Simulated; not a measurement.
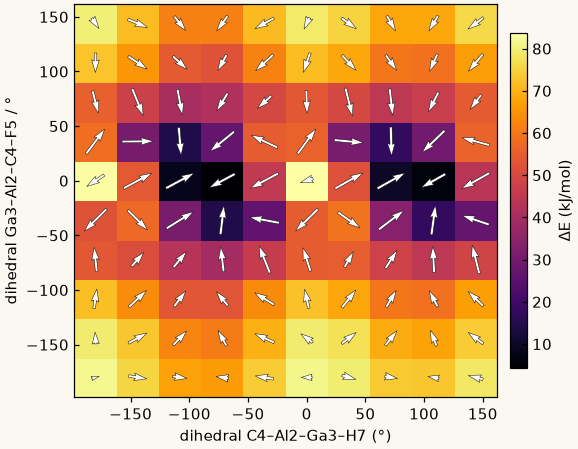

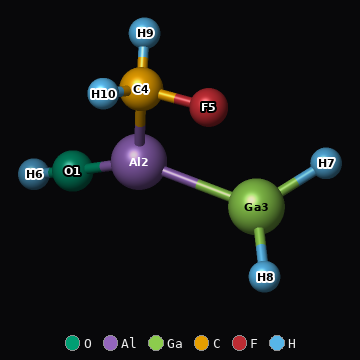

Energy landscape of CH5AlFGaO, SMILES [OH][Al]([GaH2])[CH2]F. Coordinates scanned: (1) dihedral C4–Al2–Ga3–H7; (2) dihedral Ga3–Al2–C4–F5. Nothing is relaxed (all other coordinates rigid). The scan uses a 10 × 10 grid. Points are written as (first, second). Energies: kJ/mol, counted from the relaxed molecule at the same level. Energies and slopes of some neighbouring points disagree (a jump in structure or state, or too coarse a mesh). Method: RKS BHLYP-D4/def2-SVP.

In the figure: one coloured cell a grid point, arrows along the force (downhill), their lengths compressed. The second picture is the structure at the lowest point.

**Summarise what can be read from the map.**

The lowest grid point is at (−72°, 0°), 4.4 kJ/mol from the relaxed molecule at the same level. Some other grid points that lie below all their computed neighbours, which need not make them true minima: (108°, 0°) (1.8 kJ/mol higher). The highest grid point, (0°, 0°), lies 79 kJ/mol above the lowest.

Time for the 100 points that were run: 10 min on 1 thread of Intel(R) Xeon(R) 6975P-C (Granite Rapids), with other jobs on the host.
